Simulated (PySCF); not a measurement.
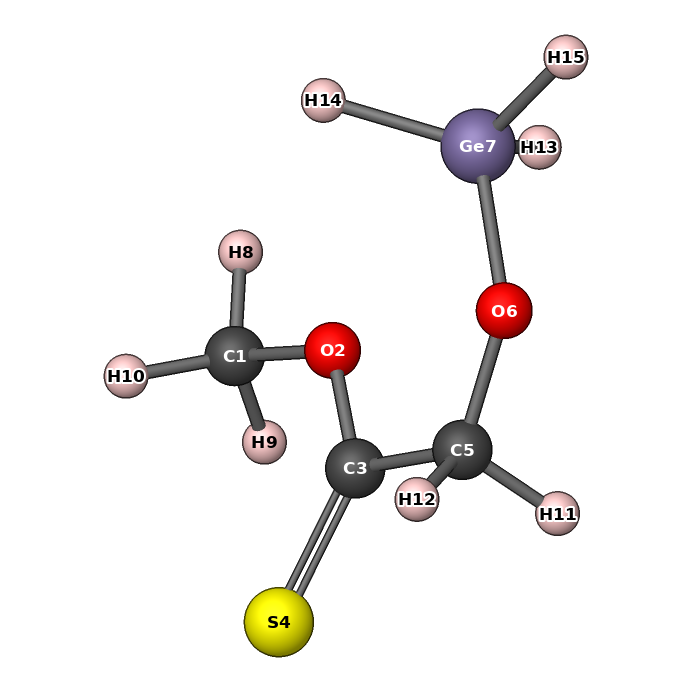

The questions are on isotropic NMR shieldings of the C atoms. Geometry: an end point of a reaction path computed with GFN2-xTB. Properties computed with GIAO PBE0/pcSseg-1 NMR shielding, non-relativistic, gas phase (PySCF 2.14.0).

List the isotropic NMR shieldings of the C atoms.

```
atom  σ (ppm)
  C1    129.9
  C3    −44.9
  C5    109.7
```

The PBE0/pcSseg-1 NMR shielding run behind this (15 atoms in its input) needed 22 s of wall time on one thread of Intel Xeon Platinum 8581C, with a peak memory of 0.95 GiB. The host was shared with other jobs, which can slow a run.
